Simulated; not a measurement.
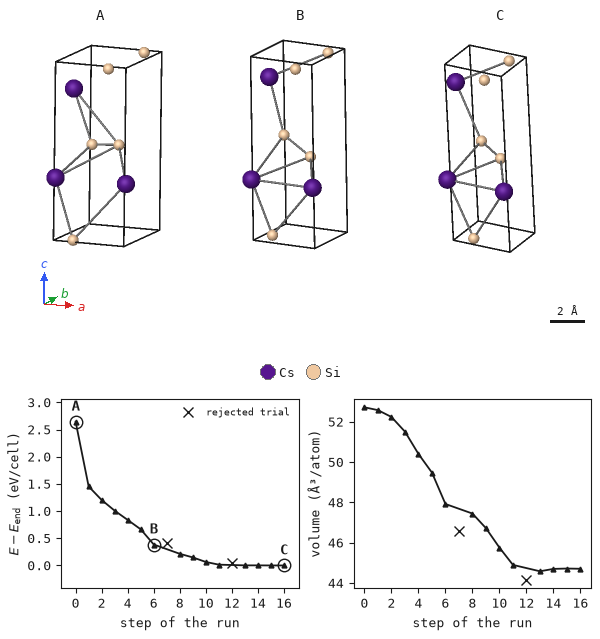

Frames of a relaxation of crystalline CsSi2 (a generated structure, set up in P1) (coarse preliminary run), marked on the history of the run. The picture is a ball-and-stick view of the cell of the calculation, seen slightly off an axis.

Theory: DFT PBE, scalar-relativistic, plane waves, PAW. (plane-wave cutoff 420 eV; k-point mesh 6 × 4 × 2; occupations gaussian; smearing width 0.2 eV; no spin polarisation; cell and atoms relaxed; force threshold 0.025 eV/Å; at most 60 steps)

**Describe the path.**

The run was cut off at its time limit before the program reported convergence, but its last step already meets the force threshold: the largest component is 0.008 eV/Å against 0.025 eV/Å. The pressure is within 0.01 GPa of its target. The atom that moves furthest relative to the cell is a Si atom (0.62 Å along [1 −1 −2]). Largest moves by element: Si 0.62 Å, Cs 0.50 Å. The drawn cell changes as follows: a 4.534 → 3.933 Å (−13.2 %), b 6.449 → 6.808 Å (+5.6 %), c 10.832 → 10.641 Å (−1.8 %), α 87.9° → 85.8°, β 91.6° → 100.6°, γ 91.2° → 106.7°; the volume changes by −15.2 %. Among the contacts that change: Cs–Si 5.015 → 3.677 Å, Cs–Si 5.000 → 3.877 Å, Cs–Si 4.443 → 5.566 Å, Cs–Si 4.982 → 3.874 Å. Bond angles that change, for instance: Cs–Si–Si 117.4° → 71.4°, Si–Si–Si 165.1° → 119.3°, Si–Si–Si 163.5° → 119.3°. The space group stays P1 (No. 1). After 14 accepted moves (16 points after the start) the energy has fallen by 2.646 eV per cell of the calculation. Largest force component: 8.3 eV/Å at the start, 0.008 eV/Å at the end. The pressure goes from 2.36 to 0.00 GPa. The line search rejected the trial steps at points 7, 12 of the run, counted from 0. From step 0 to 6: a Si atom moves most (0.79 Å), volume −9.1 %, energy −2.261 eV per cell of the calculation. From step 6 to 16: a Si atom moves most (0.39 Å), volume −6.7 %, energy −0.385 eV per cell of the calculation.

```csv
step,"E − E(0), meV/atom","largest force component, eV/Å","pressure, GPa","volume, Å³/atom",note
0,0.00,8.3146,2.36,52.721,
1,-198.68,1.8210,0.14,52.580,
2,-240.21,0.6534,-0.72,52.241,
3,-273.03,0.4862,-1.22,51.514,
4,-301.40,1.2108,-0.94,50.407,
5,-330.18,0.9833,-0.22,49.480,
6,-376.78,0.7744,-0.06,47.923,
7,-371.52,0.9330,-0.52,46.566,rejected
8,-405.28,0.4045,-0.24,47.449,
9,-416.36,0.3328,-0.21,46.724,
10,-430.36,0.1428,-0.12,45.758,
11,-438.56,0.0349,0.12,44.901,
12,-433.35,0.4841,-0.05,44.160,rejected
13,-440.70,0.0177,0.04,44.585,
14,-440.72,0.0563,-0.04,44.703,
15,-440.98,0.0031,0.00,44.721,
16,-441.01,0.0080,0.00,44.709,
```

Cost: the PBE cell relaxation behind this (6 atoms in its input) was stopped at its time limit after 5.1 min of wall time on one thread of Arm Neoverse V2, with a peak memory of 0.53 GiB. The command was `dft run input.yaml --threads 1 --pin off --max-ram 2048MiB --backend cpu --events-out ev --progress --plain --runs-dir out`. The host was shared with other jobs. The program was a development build.
